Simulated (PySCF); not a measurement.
# C$_{3}$H$_{4}$N$_{2}$Zn (charge +2): geometry relaxation

- system: C$_{3}$H$_{4}$N$_{2}$Zn, charge +2
- method: PBE0-D3(BJ)/def2-SVP geometry optimisation, gas phase (PySCF 2.14.0)

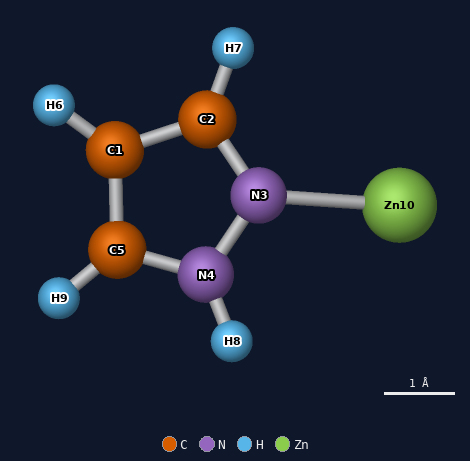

Figure 1. The input geometry (ball-and-stick view, seen on its broad side; atoms are numbered from 1 in the order of the input). Sticks mark near contacts. Bond lengths as drawn: C–C 1.39 to 1.42 Å, C–H 1.09 Å, C–N 1.32 Å, H–N 1.03 Å, N–N 1.37 Å and N–Zn 2.07 Å.

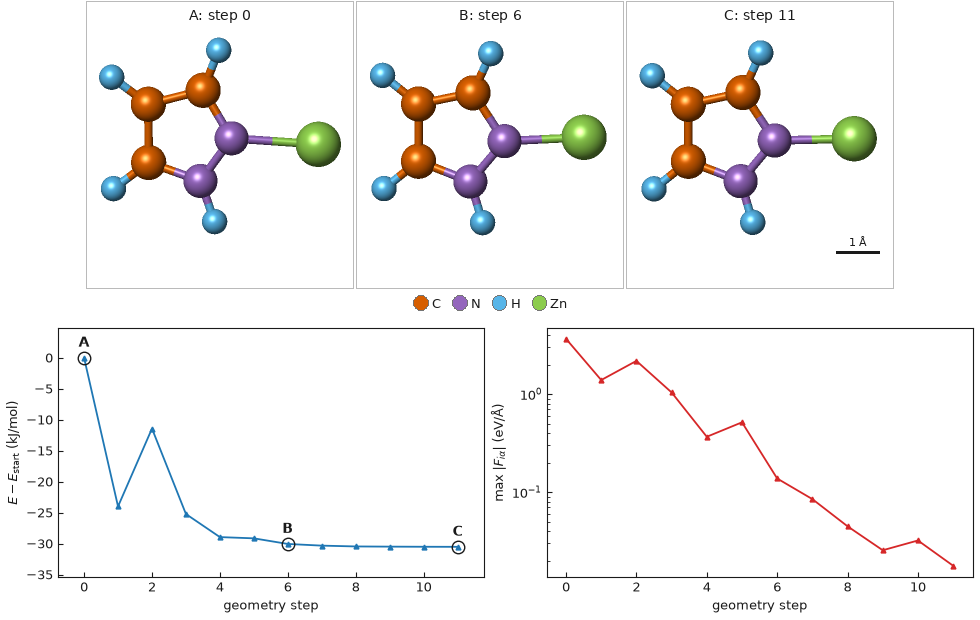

Figure 2. Frames of the relaxation (ball-and-stick view, seen at a tilt) above the curves, on which the letters mark them (steps are counted from 0).

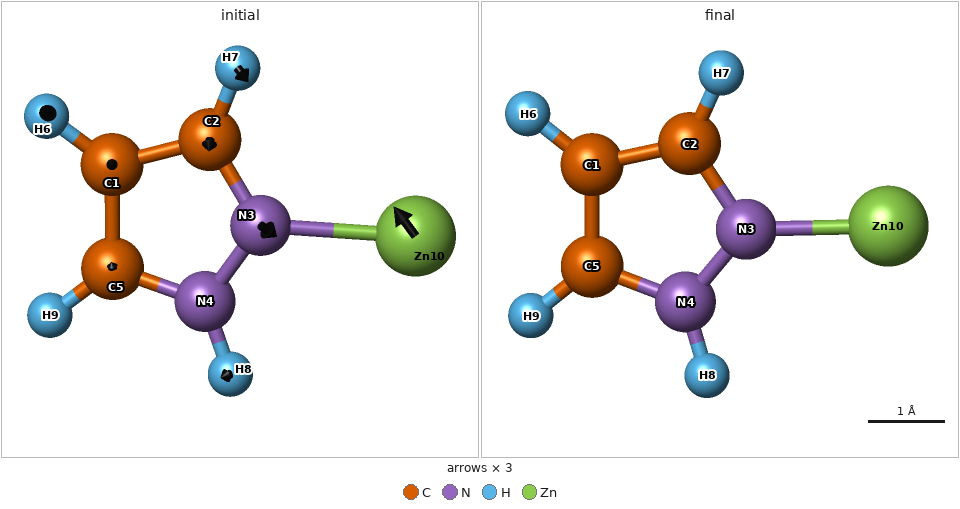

Figure 3. Before (left) and after (right) the relaxation, at one scale (ball-and-stick view, seen at a tilt). The black arrows give the displacements, magnified 3 times. The largest move after the best rigid fit is that of Zn10, 0.16 Å. By element the largest moves are Zn 0.16 Å, N 0.11 Å, H 0.09 Å, C 0.07 Å. Distances before and after: N3–Zn10 2.066 → 1.888 Å, C2–N3 1.324 → 1.368 Å, C1–C5 1.423 → 1.399 Å, N4–C5 1.316 → 1.334 Å. Among the angles that change: N4–N3–Zn10 117.5° → 126.5°, C2–N3–N4 111.0° → 106.8°, N4–C5–H9 124.5° → 120.9°. Over 11 geometry steps the energy falls by 30.5 kJ/mol. The largest force component goes from 3.7 to 0.018 eV/Å. (Atoms are counted from 1 in the order of the input.)

These pictures come from the run below.

The input:
```
{"job": {"xc": "PBE0", "basis": "def2-SVP", "d3": "d3bj", "grid": 1, "kind": "geom"}, "charge": 2, "multiplicity": 1}
C      0.189072     0.981127     0.015448
C      1.286127     0.135353    -0.144437
N      0.803789    -1.096310    -0.080908
N     -0.563931    -1.088209    -0.092623
C     -0.970879     0.156405     0.039478
H      0.252797     2.038304     0.270180
H      2.340894     0.395645    -0.153753
H     -1.143832    -1.936481    -0.064573
H     -2.007128     0.453783     0.176851
Zn     1.755462    -2.765836    -0.840300
```

The first line tells a small driver script what to run in PySCF; the rest is the geometry in Å.

Launched with:
```bash
OMP_NUM_THREADS=1 python <driver script> task.json out
```

Log:
```
step   0  E = -2003.94080795  max force = 0.071075
step   1  E = -2003.94995126  max force = 0.027027
step   2  E = -2003.94516217  max force = 0.042367
step   3  E = -2003.95041711  max force = 0.020205
step   4  E = -2003.95183528  max force = 0.007139
step   5  E = -2003.95191159  max force = 0.010025
step   6  E = -2003.95225710  max force = 0.002682
step   7  E = -2003.95235967  max force = 0.001653
step   8  E = -2003.95241026  max force = 0.000873
step   9  E = -2003.95242159  max force = 0.000499
step  10  E = -2003.95242934  max force = 0.000626
step  11  E = -2003.95243362  max force = 0.000346
optimisation converged
```

Trajectory as extended XYZ (Å, eV, eV/Å), 11 of the 12 frames kept, from step=0 to step=11:
```
10
Properties=species:S:1:pos:R:3:forces:R:3 step=0 energy=-54530.00689
C     0.1891    0.9811    0.0155   -0.2653   0.0153   0.0964
C     1.2861    0.1353   -0.1444   -1.1060   1.1572   0.4731
N     0.8038   -1.0963   -0.0809    0.6519  -3.6548  -0.9140
N    -0.5639   -1.0882   -0.0926    0.3670  -0.1026   0.0956
C    -0.9709    0.1564    0.0395    0.6958   1.3571  -0.0923
H     0.2528    2.0383    0.2702   -0.1638   0.1694  -0.1902
H     2.3409    0.3957   -0.1537    0.2303  -0.1268  -0.0321
H    -1.1438   -1.9365   -0.0646    0.3030   0.2326   0.0939
H    -2.0071    0.4538    0.1769   -0.2746  -0.1055   0.0554
Zn    1.7555   -2.7658   -0.8403   -0.4382   1.0583   0.4141
10
Properties=species:S:1:pos:R:3:forces:R:3 step=1 energy=-54530.25569
C     0.1662    0.9748    0.0398   -0.2936  -0.3300   0.2229
C     1.2357    0.1237   -0.0911    0.6866  -0.1337   0.2790
N     0.8201   -1.1896   -0.1106   -1.1624   1.3898   0.0617
N    -0.5452   -1.1282   -0.0983    0.1372  -0.1971   0.0486
C    -0.9569    0.1287    0.0477   -0.0175   0.0993  -0.0523
H     0.1777    2.0489    0.2285    0.0378   0.0302  -0.1738
H     2.3050    0.3619   -0.0915   -0.0720   0.0508  -0.0188
H    -1.1313   -1.9626   -0.0727    0.0205  -0.0369   0.0881
H    -2.0192    0.3617    0.1854    0.0707  -0.0393  -0.0265
Zn    1.8822   -2.4466   -0.9085    0.5926  -0.8332  -0.4289
10
Properties=species:S:1:pos:R:3:forces:R:3 step=2 energy=-54530.12537
C     0.1710    0.9391    0.0457   -0.3120   1.3562   0.3069
C     1.2937    0.1502   -0.0658   -2.1786  -0.8076  -0.1987
N     0.7789   -1.1217   -0.1569    1.4722  -2.0679   0.0388
N    -0.5792   -1.1381   -0.0885    1.2279   1.0297  -0.3799
C    -0.9748    0.1239    0.0422    0.0588   0.3246   0.1098
H     0.1680    2.0193    0.1952   -0.0573   0.0538   0.0021
H     2.3618    0.3850   -0.0478   -0.0667  -0.0555  -0.0786
H    -1.1404   -1.9877   -0.0208    0.1032  -0.0637  -0.0323
H    -2.0312    0.3751    0.1737    0.0451   0.0811   0.0415
Zn    1.8865   -2.4725   -0.9482   -0.2926   0.1493   0.1905
10
Properties=species:S:1:pos:R:3:forces:R:3 step=3 energy=-54530.26837
C     0.1679    0.9542    0.0387   -0.2133   0.6448   0.2847
C     1.2702    0.1398   -0.0837   -1.0390  -0.5221   0.1529
N     0.7996   -1.1525   -0.1155    0.3839  -0.5240  -0.1869
N    -0.5616   -1.1322   -0.0935    0.6886   0.4370  -0.0847
C    -0.9676    0.1258    0.0448    0.0694   0.1912  -0.0300
H     0.1713    2.0296    0.2197   -0.0152   0.0525  -0.1240
H     2.3377    0.3792   -0.0790   -0.0587  -0.0174  -0.0274
H    -1.1351   -1.9754   -0.0571    0.0723  -0.0470   0.0599
H    -2.0263    0.3674    0.1799    0.0385   0.0356   0.0061
Zn    1.8781   -2.4632   -0.9256    0.0733  -0.2506  -0.0507
10
Properties=species:S:1:pos:R:3:forces:R:3 step=4 energy=-54530.30696
C     0.1626    0.9652    0.0418   -0.0694   0.2479   0.2399
C     1.2543    0.1339   -0.0825   -0.3671  -0.2724   0.1353
N     0.8071   -1.1652   -0.1177    0.1026   0.0614  -0.1451
N    -0.5505   -1.1251   -0.0942    0.1985   0.0092  -0.0912
C    -0.9657    0.1315    0.0461    0.0910   0.0590  -0.0357
H     0.1706    2.0411    0.2212    0.0109   0.0280  -0.1265
H     2.3208    0.3754   -0.0786   -0.0322   0.0099  -0.0300
H    -1.1258   -1.9671   -0.0583    0.0369  -0.0095   0.0583
H    -2.0255    0.3666    0.1804    0.0158   0.0027   0.0042
Zn    1.8863   -2.4837   -0.9295    0.0131  -0.1362  -0.0092
10
Properties=species:S:1:pos:R:3:forces:R:3 step=6 energy=-54530.31843
C     0.1596    0.9751    0.0570   -0.0051  -0.1379   0.1045
C     1.2434    0.1305   -0.0691    0.0990   0.0286  -0.0085
N     0.8097   -1.1673   -0.1305    0.0645   0.0981  -0.0226
N    -0.5441   -1.1232   -0.1006   -0.0446  -0.0621  -0.1055
C    -0.9608    0.1338    0.0488   -0.0610   0.0543  -0.0039
H     0.1716    2.0553    0.2072    0.0080  -0.0013  -0.0388
H     2.3082    0.3752   -0.0744    0.0034   0.0119  -0.0195
H    -1.1170   -1.9657   -0.0528   -0.0096   0.0075   0.0346
H    -2.0221    0.3631    0.1789   -0.0041  -0.0101   0.0095
Zn    1.8856   -2.5042   -0.9358   -0.0504   0.0109   0.0503
10
Properties=species:S:1:pos:R:3:forces:R:3 step=7 energy=-54530.32122
C     0.1596    0.9727    0.0671   -0.0112  -0.0412   0.0045
C     1.2451    0.1327   -0.0739    0.0429   0.0113   0.0709
N     0.8107   -1.1641   -0.1353    0.0345   0.0831  -0.0850
N    -0.5438   -1.1214   -0.1126   -0.0508  -0.0530  -0.0205
C    -0.9623    0.1342    0.0486    0.0026   0.0159   0.0167
H     0.1723    2.0532    0.2145    0.0047   0.0007  -0.0167
H     2.3092    0.3807   -0.0869    0.0004   0.0052  -0.0087
H    -1.1154   -1.9643   -0.0582   -0.0084   0.0044   0.0234
H    -2.0235    0.3616    0.1828   -0.0025  -0.0055  -0.0038
Zn    1.8824   -2.5126   -0.9175   -0.0122  -0.0209   0.0190
10
Properties=species:S:1:pos:R:3:forces:R:3 step=8 energy=-54530.32260
C     0.1592    0.9715    0.0741   -0.0114   0.0187  -0.0272
C     1.2470    0.1347   -0.0704   -0.0107   0.0082   0.0015
N     0.8118   -1.1600   -0.1484    0.0130   0.0076  -0.0213
N    -0.5436   -1.1200   -0.1232   -0.0272  -0.0188   0.0152
C    -0.9630    0.1345    0.0496    0.0449  -0.0088   0.0103
H     0.1720    2.0532    0.2114    0.0002  -0.0021   0.0256
H     2.3102    0.3860   -0.0877   -0.0002  -0.0036  -0.0053
H    -1.1135   -1.9633   -0.0554   -0.0022   0.0006  -0.0039
H    -2.0243    0.3596    0.1867   -0.0006  -0.0006  -0.0105
Zn    1.8785   -2.5235   -0.9081   -0.0057  -0.0012   0.0156
10
Properties=species:S:1:pos:R:3:forces:R:3 step=9 energy=-54530.32291
C     0.1590    0.9719    0.0741   -0.0041   0.0186  -0.0256
C     1.2470    0.1360   -0.0743   -0.0133  -0.0086   0.0192
N     0.8119   -1.1588   -0.1523   -0.0054   0.0104  -0.0201
N    -0.5440   -1.1201   -0.1255    0.0035   0.0061   0.0184
C    -0.9624    0.1346    0.0486    0.0127  -0.0127   0.0204
H     0.1716    2.0527    0.2188   -0.0001  -0.0004   0.0092
H     2.3102    0.3870   -0.0920   -0.0014  -0.0012  -0.0069
H    -1.1140   -1.9630   -0.0549    0.0011  -0.0009  -0.0109
H    -2.0238    0.3593    0.1861    0.0014   0.0011  -0.0085
Zn    1.8787   -2.5267   -0.8999    0.0055  -0.0124   0.0048
10
Properties=species:S:1:pos:R:3:forces:R:3 step=10 energy=-54530.32312
C     0.1585    0.9729    0.0738    0.0059  -0.0010  -0.0030
C     1.2465    0.1371   -0.0767    0.0021  -0.0094   0.0121
N     0.8120   -1.1577   -0.1559   -0.0055   0.0079  -0.0236
N    -0.5439   -1.1196   -0.1272    0.0103   0.0057   0.0322
C    -0.9618    0.1346    0.0503   -0.0149  -0.0042  -0.0045
H     0.1711    2.0531    0.2234    0.0000   0.0002  -0.0017
H     2.3096    0.3880   -0.0972   -0.0013   0.0016  -0.0034
H    -1.1140   -1.9626   -0.0581    0.0005   0.0007  -0.0118
H    -2.0233    0.3589    0.1866   -0.0002   0.0015  -0.0008
Zn    1.8796   -2.5320   -0.8903    0.0031  -0.0029   0.0045
10
Properties=species:S:1:pos:R:3:forces:R:3 step=11 energy=-54530.32324
C     0.1582    0.9734    0.0739    0.0041  -0.0109   0.0066
C     1.2463    0.1377   -0.0782    0.0091  -0.0023  -0.0009
N     0.8122   -1.1568   -0.1591   -0.0133   0.0060  -0.0073
N    -0.5436   -1.1193   -0.1262    0.0050  -0.0003   0.0178
C    -0.9619    0.1347    0.0512   -0.0083   0.0010  -0.0057
H     0.1709    2.0532    0.2263    0.0001   0.0007  -0.0090
H     2.3092    0.3891   -0.1019   -0.0001   0.0030   0.0008
H    -1.1137   -1.9624   -0.0602    0.0002   0.0017  -0.0122
H    -2.0236    0.3591    0.1854    0.0004  -0.0002   0.0059
Zn    1.8803   -2.5360   -0.8824    0.0028   0.0012   0.0040
```

Summary:

| quantity | value |
| --- | --- |
| outcome | converged |
| total energy | −2003.952434 hartree |
| point group | C1 |
| hardware | 1 CPU thread, shared host |
| wall time | 1.9 min |
| peak memory | 0.55 GiB |

Hardware used: one thread of Arm Neoverse N1. The machine was shared with other jobs.
